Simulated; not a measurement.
**Run report: C$_{3}$H$_{3}$O, geometry relaxation**

The run: geometry relaxation of C$_{3}$H$_{3}$O, multiplicity 2. Method and program: UKS revPBE/6-31G*.

It belongs to a series of runs on one base structure; here: end point A relaxed. Figures and captions count atoms from 1; the log counts them from 0 in places.

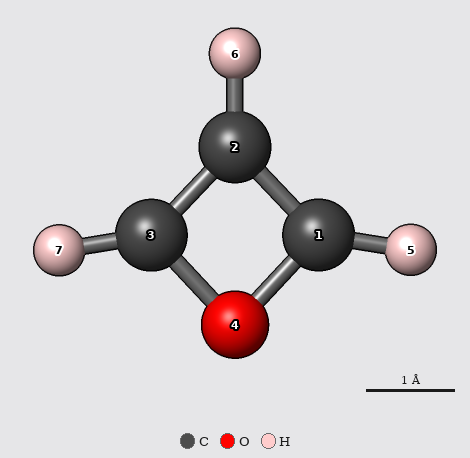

Fig. 1: The structure as given in the input (ball-and-stick view, seen on its broad side; atoms are numbered from 1 in the order of the input). Bond lengths as drawn: C–C 1.39 Å, C–H 1.07 Å and C–O 1.40 Å.

**Input**
```yaml
crystal:
  periodic: [false, false, false]
  atoms:
    - { symbol: C, position_ang: [-0.72036, 0.47924, -0.47701] }
    - { symbol: C, position_ang: [0.2088, 0.47773, 0.55802] }
    - { symbol: C, position_ang: [0.58536, -0.7867, 0.11974] }
    - { symbol: O, position_ang: [-0.34915, -0.79579, -0.92684] }
    - { symbol: H, position_ang: [-1.48565, 1.06989, -0.93073] }
    - { symbol: H, position_ang: [0.5025, 1.14654, 1.33569] }
    - { symbol: H, position_ang: [1.2585, -1.59091, 0.32112] }
magnetization:
  spin_polarized: true
  initial_magnetization: 1
basis:
  gaussian: { orbitals: "6-31G*" }
hamiltonian:
  xc: revpbe
relax:
  f_tol: 0.02
  max_steps: 50
```

Command:
```bash
dft run input.yaml --threads 2 --pin off --max-ram 3072MiB --backend cpu --events-out ev --progress --plain --runs-dir out
```

**What the program printed**
```
The last accepted step is kept in [file] (removed where the run ends without a failure and the disk answers)
Engine: dft, x86_64-unknown-linux-gnu
Functional definition: revPBE
  parameter kappa = 1.245
  parameter beta = 0.06672455060314922
  exchange = pbe_x(kappa = kappa, mu = beta*pi^2/3)
  correlation = pbe_c(beta = beta)
756 factors; their error is unknown
mean field evaluation 1: about -5197.3629 eV, gradient 3.0e1 eV
mean field evaluation 2: about -5194.8043 eV, gradient 3.9e1 eV
mean field evaluation 4: about -5201.7279 eV, gradient 2.2e0 eV
mean field evaluation 8: about -5201.6806 eV, gradient 2.6e-1 eV
mean field evaluation 16: about -5201.6809 eV, gradient 2.2e-5 eV
mean field -5201.68094030 eV, -191.1582487300 hartree, gradient 2.2e-5 eV, S^2 0.766973; 0 other end points of the search recorded, 0 dependent functions left out
the calculation of the forces begins
reference -5201.68096214 eV, -191.1582495327 hartree; 15, 14 occupied and 51, 52 virtual orbitals, 756 factors
relax step   1: F+E_penalty+E_count = -5201.68094030 eV  Δ(F+E_penalty+E_count) = +0.000e0 eV  max|allowed force component| = 1.592e0 eV/Å  Δτ_max = 0.0000 Å  (29 SCF iters, accepted)
these checks for a lower state are left out or cut short: starts, cluster_reference, orbital_swaps, neighbouring_geometries, increment
756 factors; their error is unknown
mean field -5201.75902938 eV, -191.1611184507 hartree, gradient 1.0e-5 eV, S^2 0.767787; 0 other end points of the search recorded, 0 dependent functions left out
the calculation of the forces begins
reference -5201.75905139 eV, -191.1611192598 hartree; 15, 14 occupied and 51, 52 virtual orbitals, 756 factors
relax step   2: F+E_penalty+E_count = -5201.75902938 eV  Δ(F+E_penalty+E_count) = -7.809e-2 eV  max|allowed force component| = 5.567e-1 eV/Å  Δτ_max = 0.0335 Å  (32 SCF iters, accepted)
these checks for a lower state are left out or cut short: starts, cluster_reference, orbital_swaps, neighbouring_geometries, increment
756 factors; their error is unknown
mean field -5201.76838276 eV, -191.1614621812 hartree, gradient 8.1e-6 eV, S^2 0.768231; 0 other end points of the search recorded, 0 dependent functions left out
the calculation of the forces begins
reference -5201.76840486 eV, -191.1614629934 hartree; 15, 14 occupied and 51, 52 virtual orbitals, 756 factors
relax step   3: F+E_penalty+E_count = -5201.76838276 eV  Δ(F+E_penalty+E_count) = -9.353e-3 eV  max|allowed force component| = 1.156e-1 eV/Å  Δτ_max = 0.0113 Å  (33 SCF iters, accepted)
these checks for a lower state are left out or cut short: starts, cluster_reference, orbital_swaps, neighbouring_geometries, increment
756 factors; their error is unknown
mean field evaluation 32: about -5201.8390 eV, gradient 3.7e-1 eV
mean field -5201.76882092 eV, -191.1614782832 hartree, gradient 9.4e-6 eV, S^2 0.768195; 0 other end points of the search recorded, 0 dependent functions left out
the calculation of the forces begins
reference -5201.76884303 eV, -191.1614790958 hartree; 15, 14 occupied and 51, 52 virtual orbitals, 756 factors
relax step   4: F+E_penalty+E_count = -5201.76882092 eV  Δ(F+E_penalty+E_count) = -4.382e-4 eV  max|allowed force component| = 5.711e-2 eV/Å  Δτ_max = 0.0032 Å  (33 SCF iters, accepted)
these checks for a lower state are left out or cut short: starts, cluster_reference, orbital_swaps, neighbouring_geometries, increment
756 factors; their error is unknown
mean field -5201.76887398 eV, -191.1614802332 hartree, gradient 7.0e-6 eV, S^2 0.768238; 0 other end points of the search recorded, 0 dependent functions left out
the calculation of the forces begins
reference -5201.76889609 eV, -191.1614810458 hartree; 15, 14 occupied and 51, 52 virtual orbitals, 756 factors
relax step   5: F+E_penalty+E_count = -5201.76887398 eV  Δ(F+E_penalty+E_count) = -5.306e-5 eV  max|allowed force component| = 1.032e-2 eV/Å  Δτ_max = 0.0015 Å  (33 SCF iters, accepted)
756 factors; their error is unknown
mean field evaluation 64: about -5201.7689 eV, gradient 2.5e-5 eV
```

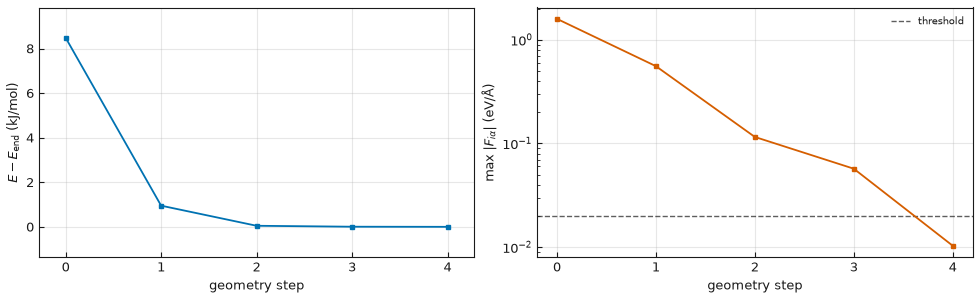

Fig. 2: Progress of the relaxation, step by step (the first geometry is step 0 here and step 1 in the log).

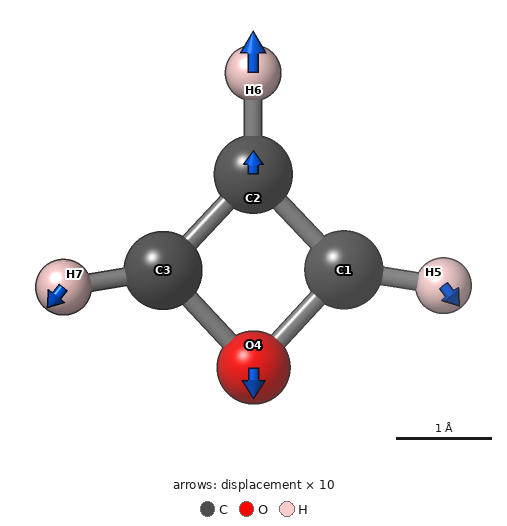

Fig. 3: The starting structure with the displacements as blue arrows, magnified 10 times (ball-and-stick view, seen at a tilt). The two geometries are laid on each other by the best rigid fit. The energy falls by 8.48 kJ/mol in 4 geometry steps. The largest force component goes from 1.6 to 0.01 eV/Å. H6 moves most after the best rigid fit: 0.045 Å. By element the largest moves are H 0.045 Å, O 0.034 Å, C 0.026 Å. Distances before and after: C1–O4 1.402 → 1.430 Å, C1–H5 1.068 → 1.090 Å, C1–C2 1.391 → 1.406 Å. Among the angles that change: O4–C1–H5 123.8° → 121.5°, C1–O4–C3 86.1° → 84.0°. (Atoms are counted from 1 in the order of the input.)

```
mean field -5201.76887398 eV, -191.1614802332 hartree, gradient 1.9e-5 eV, S^2 0.768238; 1 other end points of the search recorded, 0 dependent functions left out
the calculation of the forces begins
reference -5201.76889609 eV, -191.1614810457 hartree; 15, 14 occupied and 51, 52 virtual orbitals, 756 factors
Total energy: -5201.76889609 eV, -191.1614810457 hartree
Atom 0 at    -0.719302     0.481918    -0.473707 Å, force     0.004220     0.010297    -0.003049 eV/Å
Atom 1 at     0.216734     0.494505     0.575908 Å, force    -0.004728    -0.003836     0.001926 eV/Å
Atom 2 at     0.586477    -0.784322     0.122203 Å, force     0.010323     0.003271    -0.001299 eV/Å
Atom 3 at    -0.356995    -0.816401    -0.952630 Å, force    -0.005618    -0.001918     0.009599 eV/Å
Atom 4 at    -1.505002     1.066889    -0.951746 Å, force     0.001420    -0.005457    -0.002666 eV/Å
Atom 5 at     0.514799     1.174912     1.368631 Å, force    -0.002039    -0.001993     0.000134 eV/Å
Atom 6 at     1.263289    -1.617502     0.311331 Å, force    -0.003578    -0.000364    -0.004645 eV/Å
Dipole moment:     0.062713     0.143604     0.167739 e Å
```

**Trajectory as extended XYZ (Å, eV, eV/Å), 5 frames, from step=1 to step=5**
```
7
Properties=species:S:1:pos:R:3:forces:R:3 step=1 energy=-5201.68094
C    -0.7204    0.4792   -0.4770    0.3049   0.0995   0.4118
C     0.2088    0.4777    0.5580    0.2925   0.6848   0.7831
C     0.5854   -0.7867    0.1197   -0.0718   0.4381   0.2210
O    -0.3492   -0.7958   -0.9268   -0.5901  -1.3741  -1.5918
H    -1.4856    1.0699   -0.9307   -0.5954   0.3362  -0.4352
H     0.5025    1.1465    1.3357    0.2126   0.4879   0.5688
H     1.2585   -1.5909    0.3211    0.4473  -0.6724   0.0424
7
Properties=species:S:1:pos:R:3:forces:R:3 step=2 energy=-5201.75903
C    -0.7184    0.4768   -0.4763    0.0171   0.2432   0.1765
C     0.2143    0.4895    0.5708    0.0751   0.1855   0.2117
C     0.5831   -0.7851    0.1182    0.1393   0.1068   0.2189
O    -0.3548   -0.8101   -0.9447   -0.2099  -0.4899  -0.5567
H    -1.4973    1.0682   -0.9434   -0.1687   0.0626  -0.1454
H     0.5117    1.1676    1.3601    0.0399   0.0948   0.1125
H     1.2615   -1.6069    0.3152    0.1073  -0.2031  -0.0176
7
Properties=species:S:1:pos:R:3:forces:R:3 step=3 energy=-5201.76838
C    -0.7180    0.4799   -0.4757   -0.0374   0.1156   0.0683
C     0.2161    0.4942    0.5765   -0.0143  -0.0429  -0.0661
C     0.5856   -0.7841    0.1196    0.0689   0.0037   0.1098
O    -0.3596   -0.8179   -0.9503   -0.0068  -0.0485  -0.0763
H    -1.5028    1.0686   -0.9509   -0.0031  -0.0236  -0.0185
H     0.5139    1.1742    1.3691    0.0058   0.0083   0.0043
H     1.2647   -1.6149    0.3116   -0.0130  -0.0126  -0.0216
7
Properties=species:S:1:pos:R:3:forces:R:3 step=4 energy=-5201.76882
C    -0.7191    0.4823   -0.4738   -0.0081  -0.0203  -0.0227
C     0.2162    0.4937    0.5753    0.0216   0.0489   0.0571
C     0.5869   -0.7842    0.1222   -0.0094  -0.0193  -0.0236
O    -0.3581   -0.8174   -0.9524    0.0077   0.0171   0.0198
H    -1.5043    1.0677   -0.9515   -0.0059  -0.0011  -0.0073
H     0.5144    1.1745    1.3686   -0.0074  -0.0169  -0.0198
H     1.2640   -1.6167    0.3116    0.0016  -0.0083  -0.0036
7
Properties=species:S:1:pos:R:3:forces:R:3 step=5 energy=-5201.76887
C    -0.7193    0.4819   -0.4737    0.0042   0.0103  -0.0030
C     0.2167    0.4945    0.5759   -0.0047  -0.0038   0.0019
C     0.5865   -0.7843    0.1222    0.0103   0.0033  -0.0013
O    -0.3570   -0.8164   -0.9526   -0.0056  -0.0019   0.0096
H    -1.5050    1.0669   -0.9517    0.0014  -0.0055  -0.0027
H     0.5148    1.1749    1.3686   -0.0020  -0.0020   0.0001
H     1.2633   -1.6175    0.3113   -0.0036  -0.0004  -0.0046
```

**Results in brief**

```csv
quantity,value
outcome,converged
total energy,−5201.7689 eV
mean-field energy,−5201.7689 eV
⟨S²⟩,0.768
largest force (length of the vector) at the end,0.012 eV/Å
hardware,"2 threads of AMD EPYC (Zen 5), 16 GiB of memory available, shared host"
wall time,3.5 s (CPU time 5.9 s)
peak memory,0.15 GiB
```
